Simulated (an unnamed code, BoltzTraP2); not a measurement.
# Rb3SF (invented, antiperovskite type): band edges, effective masses and transport

How do electrons and holes move in Rb3SF (invented, antiperovskite type)? Find the band edges, their curvature and the transport coefficients against doping.

Main program and level: unnamed code; DFT PBE, scalar-relativistic, plane waves, PAW.

### 1. Set-up

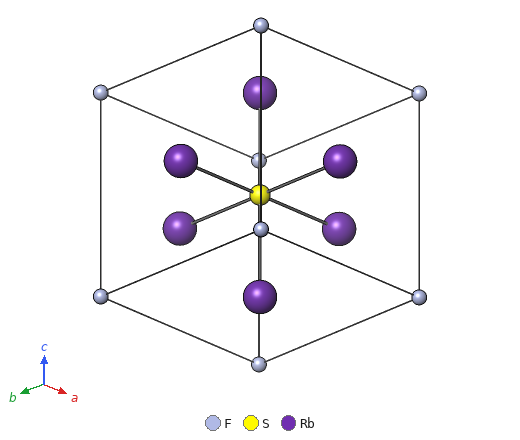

Start, viewed from a free direction; fluorine light blue, sulfur yellow, rubidium purple. Some periodic images of atoms are drawn too.

### 2. A first look on a coarse mesh

A cheap first run: it tells metal from semiconductor and sets the mesh and the occupations of what follows.

Contents of input.yaml:

```yaml
crystal:
  lattice:
    - [6.72, 0.0, 0.0]
    - [0.0, 6.72, 0.0]
    - [0.0, 0.0, 6.72]
  atoms:
    - { symbol: F, position: [0.0, 0.0, 0.0] }
    - { symbol: S, position: [0.5, 0.5, 0.5] }
    - { symbol: Rb, position: [0.5, 0.5, 0.0] }
    - { symbol: Rb, position: [0.5, 0.0, 0.5] }
    - { symbol: Rb, position: [0.0, 0.5, 0.5] }
kpoints:
  mp_grid: { grid: [4, 4, 4] }
hamiltonian:
  xc: pbe
scf:
  occupations: { method: gaussian, width: 0.1 }
output:
  forces: true
  stress: true
  eigenvalues: true
```

The run is started by

```
dft run input.yaml --threads 4 --pin off --max-ram 9216MiB --backend cpu --events-out ev --progress --plain --runs-dir out
```

Numbers of over 12 decimals in the logs are rounded to 6 here.

The program printed:

```text
Engine: dft, aarch64-unknown-linux-gnu
Pseudopotentials: kind: paw
Pseudopotential: F, paw, valence charge 7, recommended cutoff 420 eV (normal), F.paw
Pseudopotential: S, paw, valence charge 6, recommended cutoff 420 eV (normal), S.paw
Pseudopotential: Rb, paw, valence charge 9, recommended cutoff 420 eV (normal), Rb.paw
Functional definition: PBE
  parameter kappa = 0.804
  parameter beta = 0.066725
  exchange = pbe_x(kappa = kappa, mu = beta*pi^2/3)
  correlation = pbe_c(beta = beta)
Crystal: 5 atoms, lattice volume = 303.464 Å³
Basis set: ecut = 420 eV, 6031 PW (Γ), exchange–correlation on 90×90×90 points (8 copies of the dense FFT grid, shifted against one another)
Bands: 25, of which v1, the nominal top of the filled ones, is band 20 counted from 1 (19 counted from 0)
Symmetry: 48 space group operations
Space group: Pm-3m (ITA 221), of the structure as read, at distance tolerance 6.7e-5 Å
k-points: 10 of 64
Non-local potential: F, projectors of the file, l = 0: 2, l = 1: 2, l = 2: 1
Non-local potential: S, projectors of the file, l = 0: 2, l = 1: 2, l = 2: 2
Non-local potential: Rb, projectors of the file, l = 0: 3, l = 1: 2, l = 2: 2
PAW form: soft (Blöchl's): semilocal exchange-correlation on the pseudo side does not see the compensation charge
PAW one-centre angular grid: F, 110 points (default); XC on 64 Gauss nodes
PAW one-centre angular grid: S, 110 points (default); XC on 64 Gauss nodes
PAW one-centre angular grid: Rb, 110 points (default); XC on 64 Gauss nodes
Initial density: superposition of atomic densities (neutral atoms: chi_scale 0, normalization atom), corrected by the library's trained network
Initial wavefunctions: pseudopotential atomic-orbital guess
Functional: x = pbe(κ = 0.804, μ = 0.219515), c = pbe(β = 0.066725)
SCF iter   1: F=—  HF=-11515.813473 eV  |F-HF|=—  |Δ(HF+E_count)|=         —  Δρ=3.92e-3  dr2=7.25e-2  ethr=1.77e-3  ⟨swp⟩=8.1  Hψ=1254  notcnv=0
preconditioner: auto → Resta (q_TF=auto, 1.946 Å⁻¹)  ε∞=2.3  [insulator: Δε(μ)=1.555 eV  Ē_g=10.755 eV  σ=0.100 eV  W_gap=1.00  n_scr=32 (ndim 8)  ℏωp=12.1 eV  f_vac=0.388  D(μ)=0.00/eV (n_scr^D=0)  ε∞_Penn≈2.3]
SCF iter   2: F=—  HF=-11515.804495 eV  |F-HF|=—  |Δ(HF+E_count)|=   8.98e-3  Δρ=4.11e-3  dr2=2.99e-2  ethr=1.81e-4  ⟨swp⟩=2.0  Hψ=527  notcnv=0  defer=4
SCF iter   3: F=—  HF=-11515.798304 eV  |F-HF|=—  |Δ(HF+E_count)|=   6.19e-3  Δρ=4.97e-4  dr2=1.73e-3  ethr=7.46e-5  ⟨swp⟩=2.0  Hψ=400  notcnv=0  defer=4
SCF iter   4: F=—  HF=-11515.798080 eV  |F-HF|=—  |Δ(HF+E_count)|=   2.24e-4  Δρ=1.76e-4  dr2=2.42e-4  ethr=4.31e-6  ⟨swp⟩=2.0  Hψ=268  notcnv=0  defer=4
SCF iter   5: F=—  HF=-11515.798076 eV  |F-HF|=—  |Δ(HF+E_count)|=   4.39e-6  Δρ=5.14e-5  dr2=1.22e-5  ethr=6.06e-7  ⟨swp⟩=2.1  Hψ=312  notcnv=0  defer=4
SCF iter   6: F=—  HF=-11515.798222 eV  |F-HF|=—  |Δ(HF+E_count)|=   1.47e-4  Δρ=1.67e-5  dr2=1.02e-6  ethr=3.04e-8  ⟨swp⟩=3.0  Hψ=408  notcnv=0  defer=7
SCF iter   7: F=-11515.798223 eV  HF=-11515.798223 eV  |F-HF|=5.99e-8  |Δ(HF+E_count)|=   2.93e-7  Δρ=4.90e-6  dr2=8.80e-8  ethr=2.50e-10  ⟨swp⟩=8.6  Hψ=1501  notcnv=0
SCF 1 converged in 7 iterations: F = -11515.798223 eV  dr2 = 8.80e-8
  greatest PAW one-centre occupation: 0.973 electrons in one spin orbital (limit 2), on the Rb atom at site 2 (counted from 0), in its partial waves of l = 0
SCF converged after 7 iterations
Free energy (F): -11515.798223 eV
Harris-Foulkes:  -11515.798223 eV  (|F-HF|=5.99e-8)
Internal energy: -11515.798223 eV  (E = F + TS)
E sigma→0 (E₀):  -11515.798223 eV
Fermi energy:    0.969621 eV
--- Per-component energies (eV) ---
  E_band       = -414.790803
  E_kinetic    = 886.227827
  E_local      = -3175.637986  (includes V_loc(G=0)·N_el)
  E_nonlocal   = 620.243719
  E_hartree    = 1017.629340
  E_xc         = -568.662197
  E_vxc        = -600.170465  (∫ρ·V_xc dr)
  E_paw        = -8653.809024  (= ΣΔE_a)
  E_vpaw       = -180.720014  (= ΣTr[D̂ρ^β])
  E_aug_tail   = 0.002033  (compensation charges beyond the density's cutoff)
  E_ewald      = -1641.791934
  E_smearing   = -0.000000  (= −TS)
  E_closure    = -0.000000  (closes the sum)
  Σ components = -11515.798223   (vs F -11515.798223, Δ=0.00e0)
--- Forces (eV/Å), atoms counted from 1 ---
  atom   1  F     -0.00000000     0.00000000    -0.00000000
  atom   2  S      0.00000000     0.00000000     0.00000000
  atom   3  Rb     0.00000000     0.00000000     0.00000000
  atom   4  Rb     0.00000000     0.00000000     0.00000000
  atom   5  Rb     0.00000000     0.00000000    -0.00000000
  max |Σ_I F_I| component: 4.86e-30 eV/Å
--- Stress (GPa, compression-positive) ---
       -1.370785       0.000000       0.000000
        0.000000      -1.370785       0.000000
       -0.000000       0.000000      -1.370785
  P = ⅓ Tr σ = -1.3708 GPa (-13.708 kbar)
--- Band table (eV; the first three rows and the last of 10) ---
  k-point 0: bands = [... 16 lower, -0.2241, 0.2287, 0.2287, 0.2287, 1.7025, 3.9156, 3.9156, 4.6071, ... 1 higher]
  k-point 1: bands = [... 16 lower, -0.2231, -0.0669, 0.2043, 0.2043, 2.0457, 3.6709, 4.2026, 4.6868, ... 1 higher]
  k-point 2: bands = [... 16 lower, -0.2220, -0.2220, 0.1803, 0.1803, 2.6809, 2.9939, 4.7561, 4.7561, ... 1 higher]
  k-point 9: bands = [... 16 lower, -0.3856, -0.2353, -0.2353, -0.2353, 4.1521, 4.3152, 4.3152, 4.3152, ... 1 higher]
```

The job ended after 1.5 s (4 threads of Arm Neoverse V2, shared host; peak memory 0.55 GiB; 3.9 s of CPU time).

This step gave:

* free energy: -11515.7982 eV
* pressure: -1.371 GPa
* energy per atom: -2303.1596 eV
* volume per atom: 60.69 Å³
* VBM k: 0, 0, 0
* CBM k: 0, 0, 0
* gap on the ground-state mesh: 1.474 eV
* direct gap on the ground-state mesh: 1.474 eV

The cell starts stretched (-1.4 GPa), and the mesh shows a gap of 1.47 eV.

### 3. Relaxation, k-mesh 4×4×4

Gaps and masses hang on the geometry, which is therefore relaxed at this level first.

input.yaml: that of step 2 with these lines changed.

```diff
@@ -16,3 +16,3 @@
 scf:
-  occupations: { method: gaussian, width: 0.1 }
+  occupations: { method: gaussian, width: 0.02 }
 output:
@@ -21 +21,6 @@
   eigenvalues: true
+relax:
+  adjacent_minimum: "off"
+  f_tol: 0.005
+  max_steps: 80
+  cell: { stress_tol: 0.05 }
```

The program printed:

```text
[...]
Crystal: 5 atoms, lattice volume = 303.464 Å³
Basis set: ecut = 420 eV, 6031 PW (Γ), exchange–correlation on 90×90×90 points (8 copies of the dense FFT grid, shifted against one another)
Bands: 25, of which v1, the nominal top of the filled ones, is band 20 counted from 1 (19 counted from 0)
Symmetry: 48 space group operations
[...]
k-points: 10 of 64
[...]
SCF iter   1: F=—  HF=-11515.813443 eV  |F-HF|=—  |Δ(HF+E_count)|=         —  Δρ=3.92e-3  dr2=7.25e-2  ethr=1.77e-3  ⟨swp⟩=9.0  Hψ=1306  notcnv=0
[...]
SCF iter   7: F=-11515.798223 eV  HF=-11515.798223 eV  |F-HF|=5.89e-8  |Δ(HF+E_count)|=   2.81e-7  Δρ=4.88e-6  dr2=8.64e-8  ethr=2.50e-10  ⟨swp⟩=8.8  Hψ=1444  notcnv=0
SCF 1 converged in 7 iterations: F = -11515.798223 eV  dr2 = 8.64e-8
[...]
relax step   1: F+E_penalty+E_count = -11515.79822263 eV  Δ(F+E_penalty+E_count) = +0.000e0 eV  max|allowed force component| = 1.499e-29 eV/Å  Δτ_max = 0.0000 Å  P = -1.371 GPa  Ω = 303.464 Å³  (7 SCF iters, dr2 threshold 1.00e-7 eV, accepted)
Crystal: 5 atoms, lattice volume = 287.557 Å³
Basis set: ecut = 420 eV, 5575 PW (Γ), exchange–correlation on 90×90×90 points (8 copies of the dense FFT grid, shifted against one another)
[...]
iter 1 solved again at ethr=3.82e-4 eV; its pass at ethr=3.10e-3 eV (dr2=1.53e-1 eV) is discarded
[...]
SCF iter   7: F=-11515.926612 eV  HF=-11515.926612 eV  |F-HF|=1.02e-7  |Δ(HF+E_count)|=   1.14e-6  Δρ=6.77e-6  dr2=1.34e-7  ethr=1.25e-9  ⟨swp⟩=9.3  Hψ=1492  notcnv=0
SCF 2 converged in 7 iterations: F = -11515.926612 eV  dr2 = 1.34e-7
relax step   2: F+E_penalty+E_count = -11515.92661247 eV  Δ(F+E_penalty+E_count) = -1.284e-1 eV  max|allowed force component| = 3.464e-30 eV/Å  Δτ_max = 0.0000 Å  P = -1.115 GPa  Ω = 287.557 Å³  energy of the carried Pulay correction = +4.338e-3 eV  (7 SCF iters, dr2 threshold 5.00e-7 eV, accepted)
Crystal: 5 atoms, lattice volume = 246.830 Å³
Basis set: ecut = 420 eV, 4801 PW (Γ), exchange–correlation on 90×90×90 points (8 copies of the dense FFT grid, shifted against one another)
SCF iter   1: F=—  HF=-11516.387601 eV  |F-HF|=—  |Δ(HF+E_count)|=         —  Δρ=2.13e-2  dr2=1.51e0  ethr=3.10e-3  ⟨swp⟩=7.8  Hψ=1210  notcnv=0
[...]
SCF iter   9: F=-11516.093793 eV  HF=-11516.093793 eV  |F-HF|=2.51e-8  |Δ(HF+E_count)|=   7.57e-8  Δρ=3.30e-6  dr2=4.83e-8  ethr=1.25e-9  ⟨swp⟩=5.6  Hψ=943  notcnv=0
SCF 3 converged in 9 iterations: F = -11516.093793 eV  dr2 = 4.83e-8
[...]
relax step   3: F+E_penalty+E_count = -11516.09379279 eV  Δ(F+E_penalty+E_count) = -1.672e-1 eV  max|allowed force component| = 5.722e-29 eV/Å  Δτ_max = 0.0000 Å  P = +0.060 GPa  Ω = 246.830 Å³  energy of the carried Pulay correction = +1.659e-2 eV  (9 SCF iters, dr2 threshold 5.00e-7 eV, accepted)
[...]
relax step   4: F+E_penalty+E_count = -11516.09345954 eV  Δ(F+E_penalty+E_count) = +3.332e-4 eV  max|allowed force component| = 3.379e-30 eV/Å  Δτ_max = 0.0000 Å  P = -0.016 GPa  Ω = 248.617 Å³  energy of the carried Pulay correction = +1.602e-2 eV  (7 SCF iters, dr2 threshold 8.90e-9 eV, accepted)
[...]
relax step   5: F+E_penalty+E_count = -11516.08863622 eV  Δ(F+E_penalty+E_count) = +4.823e-3 eV  max|allowed force component| = 2.853e-30 eV/Å  Δτ_max = 0.0000 Å  P = -0.067 GPa  Ω = 248.617 Å³  stress off target by 6.66e-2 GPa  SCF on the basis re-selected at this cell (its energy is not comparable with the rows above)  (7 SCF iters)
[...]
relax step   6: F+E_penalty+E_count = -11516.08945187 eV  Δ(F+E_penalty+E_count) = -8.157e-4 eV  max|allowed force component| = 2.293e-29 eV/Å  Δτ_max = 0.0000 Å  P = +0.003 GPa  Ω = 247.031 Å³  energy of the carried Pulay correction = +4.983e-4 eV  (7 SCF iters, dr2 threshold 1.11e-8 eV, accepted)
[...]
SCF iter   6: F=-11516.088953 eV  HF=-11516.088953 eV  |F-HF|=5.46e-12  |Δ(HF+E_count)|=  2.02e-10  Δρ=8.07e-8  dr2=1.37e-11  ethr=1.00e-12  ⟨swp⟩=4.0  Hψ=1145  notcnv=0
SCF 7 converged in 6 iterations: F = -11516.088953 eV  dr2 = 1.37e-11
relax step   7: F+E_penalty+E_count = -11516.08895304 eV  Δ(F+E_penalty+E_count) = +4.988e-4 eV  max|allowed force component| = 3.176e-29 eV/Å  Δτ_max = 0.0000 Å  P = -0.000 GPa  Ω = 247.031 Å³  stress off target by 3.88e-4 GPa  SCF on the basis re-selected at this cell (its energy is not comparable with the rows above)  (6 SCF iters)
[...]
SCF converged after 6 iterations
Free energy (F): -11516.088953 eV
[...]
Internal energy: -11516.088953 eV  (E = F + TS)
E sigma→0 (E₀):  -11516.088953 eV
Fermi energy:    1.945169 eV
[...]
--- Stress (GPa, compression-positive) ---
       -0.000388      -0.000000       0.000000
       -0.000000      -0.000388       0.000000
        0.000000       0.000000      -0.000388
  P = ⅓ Tr σ = -0.0004 GPa (-0.004 kbar)
--- Band table (eV; the first three rows and the last of 10) ---
  k-point 0: bands = [... 16 lower, 0.2897, 1.2100, 1.2100, 1.2100, 2.6800, 4.9873, 4.9873, 5.5174, ... 1 higher]
  k-point 1: bands = [... 16 lower, 0.2881, 0.7641, 1.1690, 1.1690, 3.0814, 4.8084, 5.3227, 5.6212, ... 1 higher]
  k-point 2: bands = [... 16 lower, 0.2866, 0.3890, 1.1298, 1.1298, 3.8727, 4.0656, 5.7501, 5.8762, ... 1 higher]
  k-point 9: bands = [... 16 lower, 0.2560, 0.2721, 0.2721, 0.2721, 5.0803, 5.6536, 5.6536, 5.6536, ... 1 higher]
--- Relaxed structure (5 steps of the walk, 5 accepted, 2 SCFs on fresh bases) ---
  F+E_penalty+E_count = -11516.08895304 eV   max|allowed force component| = 3.176e-29 eV/Å   (the final SCF, on the basis selected at the relaxed cell)
  cell:  # Å, volume = 247.0305 Å³
    - [6.274564, 0, 0]
    - [0, 6.274564, 0]
    - [0, 0, 6.274564]
  atoms:
    - { symbol: F, position: [0, 0, 0] }
    - { symbol: S, position: [0.500000, 0.500000, 0.500000] }
    - { symbol: Rb, position: [0.500000, 0.500000, 0] }
    - { symbol: Rb, position: [0.500000, 0, 0.500000] }
    - { symbol: Rb, position: [0, 0.500000, 0.500000] }
```

Run time: 7.8 s. Hardware: 4 threads; peak memory 0.58 GiB.

Relaxation path:

```csv
step,energy less that of the first step (eV),largest force component (eV/Å),pressure (GPa),volume (Å³)
1,0.0000,0.0000,-1.37,303.46
2,-0.1284,0.0000,-1.12,287.56
3,-0.2956,0.0000,0.06,246.83
4,-0.2952,0.0000,-0.02,248.62
5*,-0.2904,0.0000,-0.07,248.62
6,-0.2912,0.0000,0.00,247.03
7*,-0.2907,0.0000,0.00,247.03
```

Relaxation steps marked * repeat the geometry before them on a plane-wave basis chosen anew for their cell, so energy and pressure can jump there.

The run keeps the 48 symmetry operations that it works with, so distortions that break them were not tested.

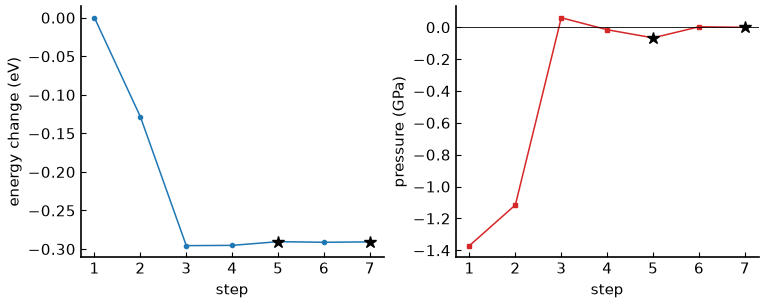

Energy and pressure along the relaxation. Stars mark steps on a basis chosen anew.

```csv
"conventional cell, symmetrised",before,after,change
a (Å),6.720,6.275,-6.6 %
b (Å),6.720,6.275,-6.6 %
c (Å),6.720,6.275,-6.6 %
volume (Å³/atom),60.69,49.41,-18.6 %
```

The relaxed structure:

```xyz
5
Lattice="6.2746 0.0000 0.0000 0.0000 6.2746 0.0000 0.0000 0.0000 6.2746" Properties=species:S:1:pos:R:3 pbc="T T T"
F     0.0000    0.0000    0.0000
S     3.1373    3.1373    3.1373
Rb    3.1373    3.1373    0.0000
Rb    3.1373    0.0000    3.1373
Rb    0.0000    3.1373    3.1373
```

Numbers from this step:

```yaml
free_energy: -11516.0890 eV
pressure: -3.88e-4 GPa
energy_per_atom: -2303.2178 eV
volume_per_atom: 49.41 Å³
gap_on_the_ground_state_mesh: 1.470 eV
direct_gap_on_the_ground_state_mesh: 1.470 eV
```

The relaxation ends with a pressure of 0.00 GPa.

### 4. Relaxing the structure, k-mesh 6×6×6

This relaxation starts from the cell in which the run before ended, with a plane-wave basis chosen for that cell.

input.yaml, the sections that differ from step 3:

```yaml
crystal:
  lattice:
    - [6.2745637537, 0.0, 0.0]
    - [0.0, 6.2745637537, 0.0]
    - [0.0, 0.0, 6.2745637537]
  atoms:
    - { symbol: F, position: [0.0, 0.0, 0.0] }
    - { symbol: S, position: [0.5, 0.5, 0.5] }
    - { symbol: Rb, position: [0.5, 0.5, 0.0] }
    - { symbol: Rb, position: [0.5, 0.0, 0.5] }
    - { symbol: Rb, position: [0.0, 0.5, 0.5] }
kpoints:
  mp_grid: { grid: [6, 6, 6] }
output:
  forces: true
  stress: true
  eigenvalues: true
  write_density: true
  write_potential: true
  elf: true
  volumetric_format: npy
# hamiltonian, scf, relax: as in step 3
```

The program printed:

```text
[...]
Crystal: 5 atoms, lattice volume = 247.031 Å³
Basis set: ecut = 420 eV, 4801 PW (Γ), exchange–correlation on 90×90×90 points (8 copies of the dense FFT grid, shifted against one another)
Bands: 25, of which v1, the nominal top of the filled ones, is band 20 counted from 1 (19 counted from 0)
Symmetry: 48 space group operations
[...]
k-points: 20 of 216
[...]
cell:  # Å, volume = 247.0305 Å³
    - [6.2745637537, 0.0, 0.0]
    - [0.0, 6.2745637537, 0.0]
    - [0.0, 0.0, 6.2745637537]
  atoms:
    - { symbol: F, position: [0.0, 0.0, 0.0] }
    - { symbol: S, position: [0.500000, 0.500000, 0.500000] }
    - { symbol: Rb, position: [0.500000, 0.500000, 0.0] }
    - { symbol: Rb, position: [0.500000, 0.0, 0.500000] }
    - { symbol: Rb, position: [0.0, 0.500000, 0.500000] }
[key lines of the parts left out:]
SCF converged after 6 iterations
Free energy (F): -11516.089906 eV
Fermi energy:    1.944217 eV
P = ⅓ Tr σ = -0.0027 GPa (-0.027 kbar)
```

The job ended after 3.9 s (4 threads; peak memory 0.56 GiB; 15 s of CPU time).

Little changed from the start: no atom moved by 0.005 Å and no cell edge by 0.1 %.

This step gave:

```
free energy                         : -11516.0899 eV
pressure                            : -0.002716 GPa
energy per atom                     : -2303.2180 eV
gap on the ground-state mesh        : 1.472 eV
direct gap on the ground-state mesh : 1.472 eV
```

The value for the gap on the ground-state mesh stays at 1.47 eV, as in step 3 (changed since: k-mesh 6×6×6).

(Part 1 of 3 ends here.)

[Launcher and loader lines and one remark on files are left out of these logs.]

[Logs are printed without paths, hosts, clocks, repeated set-up lines and the standing remarks that a program may print on its own settings, such as how far it seeks lower states.]

[Hosts, paths, dates, database ids (printed as entryN), source tags and the programs' standing remarks are cut or masked in the printed files.]
